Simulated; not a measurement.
**LaSb: how the settings move a single-point run**

How sensitive is a single-point run of LaSb to its settings? A reference run comes first, then five runs with altered input. The cell is built on a prototype (NiAs type) and needn't be the phase found in nature.

Method: reference: DFT, r2SCAN, plane waves, PAW.

2 further runs of the same task are left out: 2 that didn't finish.

### Step 1. The starting structure

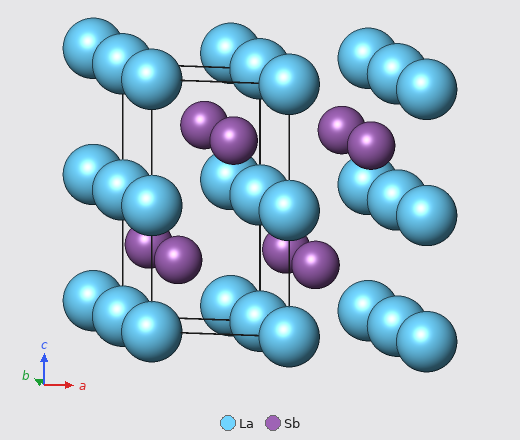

The starting structure, seen slightly off an axis (lanthanum blue, antimony purple). 2×2×1 cells are drawn. Atoms on the faces are drawn again on the opposite ones.

Coordinates:

```cif
data_structure
_symmetry_space_group_name_H-M 'P6_3/mmc'
_symmetry_Int_Tables_number 194
_cell_length_a 4.5812
_cell_length_b 4.5812
_cell_length_c 8.0312
_cell_angle_alpha 90.000
_cell_angle_beta 90.000
_cell_angle_gamma 120.000
_cell_volume 145.97
loop_
_atom_site_label
_atom_site_type_symbol
_atom_site_symmetry_multiplicity
_atom_site_Wyckoff_symbol
_atom_site_fract_x
_atom_site_fract_y
_atom_site_fract_z
_atom_site_occupancy
La1 La 2 a 0.00000 0.00000 0.00000 1
Sb1 Sb 2 c 0.33333 0.66667 0.25000 1
```

### Step 2. Baseline

File input.yaml:

```yaml
crystal:
  lattice:
    - [4.5811943518, 0.0, 0.0]
    - [-2.2905971759, 3.9674306883, 0.0]
    - [0.0, 0.0, 8.0312327661]
  atoms:
    - { symbol: La, position: [0.0, 0.0, 0.0] }
    - { symbol: La, position: [0.0, 0.0, 0.5] }
    - { symbol: Sb, position: [0.3333333333, 0.6666666667, 0.25] }
    - { symbol: Sb, position: [0.6666666667, 0.3333333333, 0.75] }
kpoints:
  mp_grid: { grid: [6, 6, 2] }
hamiltonian:
  xc: r2scan
scf:
  occupations: { method: fermi_dirac, width: 0.02 }
  n_extra_bands: 5
output:
  forces: true
  stress: true
  eigenvalues: true
```

Command:

```
$ dft run input.yaml --threads 4 --pin off --max-ram 3686MiB --backend cpu --events-out ev --progress --plain --runs-dir out
```

The program printed, cut to the lines that bear on the results:

```text
Warning: RAYON_NUM_THREADS=4 ignored (pool sized by the plan → 4); use --threads N
scf.n_extra_bands = 5 over 26 filled bands (N_el = 52.0): the run solves 31 bands
[...]
Pseudopotentials: kind: paw
Pseudopotential: La, paw, valence charge 11, recommended cutoff 500 eV (meta_gga), La.paw
Pseudopotential: Sb, paw, valence charge 15, recommended cutoff 500 eV (meta_gga), Sb.paw
Functional definition: r2SCAN
[...]
Crystal: 4 atoms, lattice volume = 145.972 Å³
Basis set: ecut = 500 eV, 3731 PW (Γ), exchange–correlation on 144×144×240 points (64 copies of the dense FFT grid, shifted against one another)
Bands: 31, of which v1, the nominal top of the filled ones, is band 26 counted from 1 (25 counted from 0)
Symmetry: 24 space group operations
Space group: P63/mmc (ITA 194), of the structure as read, at distance tolerance 5.3e-5 Å
k-points: 14 of 72
[...]
SCF iter   1: F=—  HF=-25533.078030 eV  |F-HF|=—  |Δ(HF+E_count)|=         —  Δρ=8.82e-3  dr2=2.52e-1  dr2_τ=8.77e-3  ethr=1.77e-3  ⟨swp⟩=7.7  Hψ=2075  notcnv=0
[...]
SCF iter   8: F=-25533.097798 eV  HF=-25533.097798 eV  |F-HF|=7.49e-10  |Δ(HF+E_count)|=   1.16e-7  Δρ=2.30e-6  dr2=1.53e-8  dr2_τ=6.36e-11  ethr=1.92e-10  ⟨swp⟩=13.9  Hψ=2382  notcnv=0
[...]
SCF converged after 8 iterations
Free energy (F): -25533.097798 eV
[...]
E sigma→0 (E₀):  -25533.097013 eV
Entropy (-TS):   -0.001570 eV (-0.393 meV/atom)
Fermi energy:    9.045270 eV
[...]
--- Forces (eV/Å), atoms counted from 1 ---
  atom   1  La    -0.00000000     0.00000000     0.00000000
  atom   2  La    -0.00000000     0.00000000    -0.00000000
  atom   3  Sb    -0.00000000    -0.00000000     0.00000000
  atom   4  Sb    -0.00000000     0.00000000     0.00000000
[...]
--- Stress (GPa, compression-positive) ---
       -0.053939       0.000000      -0.000000
        0.000000      -0.053939      -0.000000
       -0.000000      -0.000000       0.079639
  P = ⅓ Tr σ = -0.0094 GPa (-0.094 kbar)
--- Band table (eV; the first three rows and the last of 14) ---
[...]
```

Wall time 6.3 s (4 threads of Arm Neoverse N1, shared host); peak memory 0.82 GiB.

### Step 3. Variant: ecutwfc 750

input.yaml: that of step 2 with these lines changed.

```diff
@@ -21 +21,3 @@
   eigenvalues: true
+basis:
+  ecutwfc: 750
```

Command:

```
$ dft run input.yaml --threads 4 --pin off --max-ram 3686MiB --backend cpu --events-out ev --progress --plain --runs-dir out
```

The program printed, cut to the lines that bear on the results:

```text
Warning: RAYON_NUM_THREADS=4 ignored (pool sized by the plan → 4); use --threads N
scf.n_extra_bands = 5 over 26 filled bands (N_el = 52.0): the run solves 31 bands
[...]
Pseudopotentials: kind: paw
Pseudopotential: La, paw, valence charge 11, recommended cutoff 500 eV (meta_gga), La.paw
Pseudopotential: Sb, paw, valence charge 15, recommended cutoff 500 eV (meta_gga), Sb.paw
Functional definition: r2SCAN
[...]
Crystal: 4 atoms, lattice volume = 145.972 Å³
Basis set: ecut = 750 eV, 6785 PW (Γ), exchange–correlation on 180×180×288 points (64 copies of the dense FFT grid, shifted against one another)
Bands: 31, of which v1, the nominal top of the filled ones, is band 26 counted from 1 (25 counted from 0)
Symmetry: 24 space group operations
Space group: P63/mmc (ITA 194), of the structure as read, at distance tolerance 5.3e-5 Å
k-points: 14 of 72
[...]
SCF iter   1: F=—  HF=-25533.081901 eV  |F-HF|=—  |Δ(HF+E_count)|=         —  Δρ=8.83e-3  dr2=2.52e-1  dr2_τ=8.64e-3  ethr=1.77e-3  ⟨swp⟩=8.1  Hψ=2134  notcnv=0
[...]
SCF iter   8: F=-25533.102658 eV  HF=-25533.102658 eV  |F-HF|=7.60e-10  |Δ(HF+E_count)|=   1.24e-7  Δρ=2.19e-6  dr2=1.41e-8  dr2_τ=1.19e-10  ethr=1.92e-10  ⟨swp⟩=14.4  Hψ=2408  notcnv=0
[...]
SCF converged after 8 iterations
Free energy (F): -25533.102658 eV
[...]
E sigma→0 (E₀):  -25533.101872 eV
Entropy (-TS):   -0.001571 eV (-0.393 meV/atom)
Fermi energy:    9.045129 eV
[...]
--- Forces (eV/Å), atoms counted from 1 ---
  atom   1  La    -0.00000000    -0.00000000     0.00000000
  atom   2  La    -0.00000000     0.00000000     0.00000000
  atom   3  Sb     0.00000000    -0.00000000     0.00000000
  atom   4  Sb     0.00000000     0.00000000     0.00000000
[...]
--- Stress (GPa, compression-positive) ---
       -0.057760       0.000000      -0.000000
        0.000000      -0.057760       0.000000
       -0.000000       0.000000       0.075337
  P = ⅓ Tr σ = -0.0134 GPa (-0.134 kbar)
--- Band table (eV; the first three rows and the last of 14) ---
[...]
```

It took 12 s on 4 threads of Arm Neoverse N1, shared host; peak memory 1.3 GiB.

Changing the cutoff moves the energy by -1.2 meV/atom. More plane waves (750 against 500 eV) lower the energy, so the reference carries about that much basis error. Cost: 12 s against 6.3 s.

### Step 4. Changed: occupations.method cold, occupations.width 0.05

input.yaml: that of step 2 with these lines changed.

```diff
@@ -15,3 +15,3 @@
 scf:
-  occupations: { method: fermi_dirac, width: 0.02 }
+  occupations: { method: cold, width: 0.05 }
   n_extra_bands: 5
```

Command:

```
$ dft run input.yaml --threads 4 --pin off --max-ram 3686MiB --backend cpu --events-out ev --progress --plain --runs-dir out
```

The program printed, cut to the lines that bear on the results:

```text
Warning: RAYON_NUM_THREADS=4 ignored (pool sized by the plan → 4); use --threads N
scf.n_extra_bands = 5 over 26 filled bands (N_el = 52.0): the run solves 31 bands
[...]
Pseudopotentials: kind: paw
Pseudopotential: La, paw, valence charge 11, recommended cutoff 500 eV (meta_gga), La.paw
Pseudopotential: Sb, paw, valence charge 15, recommended cutoff 500 eV (meta_gga), Sb.paw
Functional definition: r2SCAN
[...]
Crystal: 4 atoms, lattice volume = 145.972 Å³
Basis set: ecut = 500 eV, 3731 PW (Γ), exchange–correlation on 144×144×240 points (64 copies of the dense FFT grid, shifted against one another)
Bands: 31, of which v1, the nominal top of the filled ones, is band 26 counted from 1 (25 counted from 0)
Symmetry: 24 space group operations
Space group: P63/mmc (ITA 194), of the structure as read, at distance tolerance 5.3e-5 Å
k-points: 14 of 72
[...]
SCF converged after 7 iterations
Stability not checked: this state was not tested for a lower state beside it, because cold or Methfessel-Paxton smearing, or corrected tetrahedra, fill the levels in a way that the test cannot read (fill_not_monotonic; see scf.lower_state_search)
Free energy (F): -25533.097179 eV
[...]
E sigma→0 (E₀):  -25533.096922 eV
Entropy (-TS):   -0.000773 eV (-0.193 meV/atom)
Fermi energy:    9.052324 eV
[...]
--- Forces (eV/Å), atoms counted from 1 ---
  atom   1  La    -0.00000000     0.00000000     0.00000000
  atom   2  La    -0.00000000     0.00000000     0.00000000
  atom   3  Sb     0.00000000    -0.00000000     0.00000000
  atom   4  Sb    -0.00000000     0.00000000     0.00000000
[...]
--- Stress (GPa, compression-positive) ---
       -0.058884       0.000000       0.000000
        0.000000      -0.058884      -0.000000
        0.000000       0.000000       0.080632
  P = ⅓ Tr σ = -0.0124 GPa (-0.124 kbar)
--- Band table (eV; the first three rows and the last of 14) ---
[...]
```

It took 6.1 s on 4 threads of Arm Neoverse N1, shared host; peak memory 0.82 GiB.

Changing the smearing leaves the energy as it was (0.0 meV/atom). Cost: 7 SCF cycles against 8.

### Step 5. Changing settings: xc pbesol

input.yaml: that of step 2 with these lines changed.

```diff
@@ -13,3 +13,3 @@
 hamiltonian:
-  xc: r2scan
+  xc: pbesol
 scf:
```

Command:

```
$ dft run input.yaml --threads 4 --pin off --max-ram 3686MiB --backend cpu --events-out ev --progress --plain --runs-dir out
```

The program printed, cut to the lines that bear on the results:

```text
Warning: RAYON_NUM_THREADS=4 ignored (pool sized by the plan → 4); use --threads N
scf.n_extra_bands = 5 over 26 filled bands (N_el = 52.0): the run solves 31 bands
[...]
Pseudopotentials: kind: paw
Pseudopotential: La, paw, valence charge 11, recommended cutoff 420 eV (normal), La.paw
Pseudopotential: Sb, paw, valence charge 15, recommended cutoff 420 eV (normal), Sb.paw
Functional definition: PBEsol
[...]
Crystal: 4 atoms, lattice volume = 145.972 Å³
Basis set: ecut = 420 eV, 2877 PW (Γ), exchange–correlation on 64×64×108 points (8 copies of the dense FFT grid, shifted against one another)
Bands: 31, of which v1, the nominal top of the filled ones, is band 26 counted from 1 (25 counted from 0)
Symmetry: 24 space group operations
Space group: P63/mmc (ITA 194), of the structure as read, at distance tolerance 5.3e-5 Å
k-points: 14 of 72
[...]
SCF iter   1: F=—  HF=-25143.011448 eV  |F-HF|=—  |Δ(HF+E_count)|=         —  Δρ=2.34e-3  dr2=7.30e-3  ethr=1.77e-3  ⟨swp⟩=8.5  Hψ=1957  notcnv=0
[...]
SCF iter   7: F=-25143.005876 eV  HF=-25143.005876 eV  |F-HF|=5.94e-8  |Δ(HF+E_count)|=   8.41e-8  Δρ=7.61e-6  dr2=6.49e-8  ethr=1.92e-10  ⟨swp⟩=12.5  Hψ=2179  notcnv=0
[...]
SCF converged after 7 iterations
Free energy (F): -25143.005876 eV
[...]
E sigma→0 (E₀):  -25143.004745 eV
Entropy (-TS):   -0.002261 eV (-0.565 meV/atom)
Fermi energy:    8.726180 eV
[...]
--- Forces (eV/Å), atoms counted from 1 ---
  atom   1  La    -0.00000000     0.00000000     0.00000000
  atom   2  La     0.00000000    -0.00000000     0.00000000
  atom   3  Sb     0.00000000    -0.00000000     0.00000000
  atom   4  Sb    -0.00000000     0.00000000     0.00000000
[...]
--- Stress (GPa, compression-positive) ---
       -2.279662      -0.000000      -0.000000
        0.000000      -2.279662      -0.000000
       -0.000000      -0.000000      -2.306363
  P = ⅓ Tr σ = -2.2886 GPa (-22.886 kbar)
--- Band table (eV; the first three rows and the last of 14) ---
[...]
```

Run time: 2.9 s. Hardware: 4 threads of Arm Neoverse N1, shared host; peak memory 0.49 GiB.

Total energies don't compare across a change of functional; the pressure goes from 0.0 to -2.3 GPa. At this fixed cell a lower pressure means that this functional prefers a smaller volume than the reference. Cost: 7 SCF cycles against 8, 2.9 s against 6.3 s.

### Step 6. Variant: mp_grid.grid [4, 4, 4]

input.yaml: that of step 2 with these lines changed.

```diff
@@ -11,3 +11,3 @@
 kpoints:
-  mp_grid: { grid: [6, 6, 2] }
+  mp_grid: { grid: [4, 4, 4] }
 hamiltonian:
```

Command:

```
$ dft run input.yaml --threads 4 --pin off --max-ram 3686MiB --backend cpu --events-out ev --progress --plain --runs-dir out
```

The program printed, cut to the lines that bear on the results:

```text
Warning: RAYON_NUM_THREADS=4 ignored (pool sized by the plan → 4); use --threads N
scf.n_extra_bands = 5 over 26 filled bands (N_el = 52.0): the run solves 31 bands
[...]
Pseudopotentials: kind: paw
Pseudopotential: La, paw, valence charge 11, recommended cutoff 500 eV (meta_gga), La.paw
Pseudopotential: Sb, paw, valence charge 15, recommended cutoff 500 eV (meta_gga), Sb.paw
Functional definition: r2SCAN
[...]
Crystal: 4 atoms, lattice volume = 145.972 Å³
Basis set: ecut = 500 eV, 3731 PW (Γ), exchange–correlation on 144×144×240 points (64 copies of the dense FFT grid, shifted against one another)
Bands: 31, of which v1, the nominal top of the filled ones, is band 26 counted from 1 (25 counted from 0)
Symmetry: 24 space group operations
Space group: P63/mmc (ITA 194), of the structure as read, at distance tolerance 5.3e-5 Å
k-points: 12 of 64
[...]
SCF iter   1: F=—  HF=-25533.047492 eV  |F-HF|=—  |Δ(HF+E_count)|=         —  Δρ=8.89e-3  dr2=2.58e-1  dr2_τ=8.85e-3  ethr=1.77e-3  ⟨swp⟩=8.0  Hψ=1799  notcnv=0
[...]
SCF iter   8: F=-25533.068918 eV  HF=-25533.068918 eV  |F-HF|=1.53e-9  |Δ(HF+E_count)|=   6.48e-8  Δρ=1.90e-6  dr2=9.93e-9  dr2_τ=6.24e-11  ethr=1.92e-10  ⟨swp⟩=12.6  Hψ=2004  notcnv=0
[...]
SCF converged after 8 iterations
Free energy (F): -25533.068918 eV
[...]
E sigma→0 (E₀):  -25533.068053 eV
Entropy (-TS):   -0.001731 eV (-0.433 meV/atom)
Fermi energy:    9.045165 eV
[...]
--- Forces (eV/Å), atoms counted from 1 ---
  atom   1  La    -0.00000000     0.00000000     0.00000000
  atom   2  La    -0.00000000     0.00000000    -0.00000000
  atom   3  Sb     0.00000000    -0.00000000     0.00000000
  atom   4  Sb    -0.00000000     0.00000000     0.00000000
[...]
--- Stress (GPa, compression-positive) ---
        0.045367       0.000000       0.000000
        0.000000       0.045367       0.000000
        0.000000       0.000000       0.015994
  P = ⅓ Tr σ = 0.0356 GPa (0.356 kbar)
--- Band table (eV; the first three rows and the last of 12) ---
[...]
```

It took 5.7 s on 4 threads of Arm Neoverse N1, shared host; peak memory 0.82 GiB.

Changing the k-point mesh moves the energy by +7.2 meV/atom. Sampling errors of the energy have no fixed sign.

### Step 7. The same system, input altered

input.yaml: that of step 2 with these lines changed.

```diff
@@ -17,2 +17,4 @@
   n_extra_bands: 5
+  mixing: { beta: 1.0 }
+  max_iter: 86
 output:
```

Command:

```
$ dft run input.yaml --threads 4 --pin off --max-ram 3686MiB --backend cpu --events-out ev --progress --plain --runs-dir out
```

The program printed, cut to the lines that bear on the results:

```text
Warning: RAYON_NUM_THREADS=4 ignored (pool sized by the plan → 4); use --threads N
scf.n_extra_bands = 5 over 26 filled bands (N_el = 52.0): the run solves 31 bands
[...]
Pseudopotentials: kind: paw
Pseudopotential: La, paw, valence charge 11, recommended cutoff 500 eV (meta_gga), La.paw
Pseudopotential: Sb, paw, valence charge 15, recommended cutoff 500 eV (meta_gga), Sb.paw
Functional definition: r2SCAN
[...]
Crystal: 4 atoms, lattice volume = 145.972 Å³
Basis set: ecut = 500 eV, 3731 PW (Γ), exchange–correlation on 144×144×240 points (64 copies of the dense FFT grid, shifted against one another)
Bands: 31, of which v1, the nominal top of the filled ones, is band 26 counted from 1 (25 counted from 0)
Symmetry: 24 space group operations
Space group: P63/mmc (ITA 194), of the structure as read, at distance tolerance 5.3e-5 Å
k-points: 14 of 72
[...]
SCF iter   1: F=—  HF=-25533.078030 eV  |F-HF|=—  |Δ(HF+E_count)|=         —  Δρ=8.82e-3  dr2=2.52e-1  dr2_τ=8.77e-3  ethr=1.77e-3  ⟨swp⟩=7.7  Hψ=2075  notcnv=0
[...]
SCF iter   7: F=-25533.097798 eV  HF=-25533.097798 eV  |F-HF|=3.14e-8  |Δ(HF+E_count)|=   6.77e-7  Δρ=4.95e-6  dr2=7.12e-8  dr2_τ=6.28e-10  ethr=1.92e-10  ⟨swp⟩=14.3  Hψ=2484  notcnv=0
[...]
SCF converged after 7 iterations
Free energy (F): -25533.097798 eV
[...]
E sigma→0 (E₀):  -25533.097013 eV
Entropy (-TS):   -0.001570 eV (-0.392 meV/atom)
Fermi energy:    9.045281 eV
[...]
--- Forces (eV/Å), atoms counted from 1 ---
  atom   1  La    -0.00000000    -0.00000000     0.00000000
  atom   2  La    -0.00000000    -0.00000000    -0.00000000
  atom   3  Sb     0.00000000    -0.00000000     0.00000000
  atom   4  Sb     0.00000000     0.00000000     0.00000000
[...]
--- Stress (GPa, compression-positive) ---
       -0.053977       0.000000       0.000000
        0.000000      -0.053977       0.000000
        0.000000       0.000000       0.079646
  P = ⅓ Tr σ = -0.0094 GPa (-0.094 kbar)
--- Band table (eV; the first three rows and the last of 14) ---
[...]
```

Run time: 6 s. Hardware: 4 threads of Arm Neoverse N1, shared host; peak memory 0.82 GiB.

### Step 8. Can this result be trusted?

The run converged and reported no error. That alone doesn't make the input a sound one.

In the input, scf.mixing.beta is 1.0. The risk: mixing too aggressive. Here it converged all the same; such a setting changes the road, not the converged state.

The way back: delete scf.mixing.beta (the default then holds).

The changed mixing doesn't alter the result here (within 0.5 meV/atom). Cost: 7 SCF cycles against 8.

### Step 9. Side by side

```
                                               run     ending       energy change  pressure (GPa)  gap (eV)  force (eV/Å)  cycles   time
                                         reference  converged                   0             0.0      0.00          0.00       8  6.3 s
                                    1: ecutwfc 750  converged       -1.2 meV/atom             0.0      0.00          0.00       8   12 s
2: occupations.method cold, occupations.width 0.05  converged  0.0 meV/atom (σ→0)             0.0      0.00          0.00       7  6.1 s
                                      3: xc pbesol  converged      not comparable            -2.3      0.00          0.00       7  2.9 s
                         4: mp_grid.grid [4, 4, 4]  converged       +7.2 meV/atom             0.0      0.00          0.00       8  5.7 s
                                5: mixing.beta 1.0  converged        0.0 meV/atom             0.0      0.00          0.00       7    6 s
```

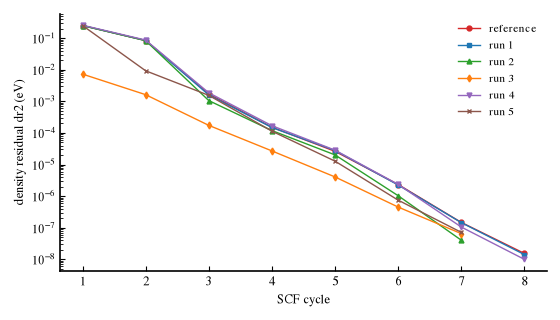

Residual by cycle in the longest SCF loop of each run; runs are numbered as in the table.

What this shows: Of the variants the dearest is «ecutwfc 750» (12 s), the cheapest «xc pbesol» (2.9 s), on a shared host.
